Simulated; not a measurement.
## Ligand exchange: C2H6Mg + B(CH3)2(OH) → C2H6MgO + BH(CH3)2

Gas-phase species: C2H6Mg `C[CH2][MgH]`, singlet; B(CH3)2(OH), singlet; C2H6MgO `C[CH2][Mg][OH]`, singlet; BH(CH3)2, singlet. The partners trade H for OH: Mg–H and B–OH bonds give way to Mg–OH and B–H.

Shapes, held fixed at every level: PBE0-D4/def2-TZVP. Programs: an electronic-structure code. The zero-point and thermal change to 298 K, harmonic and unscaled (PBE0-D4/def2-TZVP), is +1.7 kJ/mol.

| level | kind | ΔH(298 K) (kJ/mol) | less CCSD(T)/def2-TZVPP |
| --- | --- | --- | --- |
| HF/def2-SVP | Hartree–Fock | +27.1 | +1.6 |
| BHLYP-D4/def2-TZVPP | global hybrid | +23.0 | -2.5 |
| PBE0-D4/def2-TZVPP | global hybrid | +29.5 | +4.0 |
| B2PLYP/def2-TZVPP | double hybrid | +18.1 | -7.4 |
| MP2/def2-SVP | perturbation theory | +28.4 | +2.9 |
| CCSD/def2-SVP | coupled cluster or CI | +33.2 | +7.7 |
| CCSD(T)/def2-TZVPP | coupled cluster or CI | +25.5 | 0.0 |

The highest level, CCSD(T)/def2-TZVPP, gives ΔH(298 K) = +25.5 kJ/mol; the levels span +18.1 to +33.2. The column of differences is taken from that level and isn't an error. No measured value is set beside it here. Outer-core shells of Mg are correlated, in sets that cover them unevenly. Sets without diffuse functions underbind ionic bonds of s-block metals.

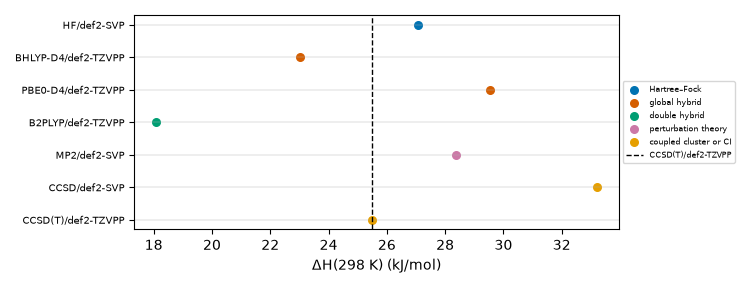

The values of the table, level by level.

Time and hardware: 24 timed runs behind this (inputs of 9 to 11 atoms) took 1.6 s to 3.3 min of wall time each (median 3.5 s), on 2 to 4 threads of AMD EPYC 7R13 or Arm Neoverse V1 (where recorded), plus one NVIDIA H100 GPU for one of the runs. Some hosts and some GPUs were shared, and the program was a development build.
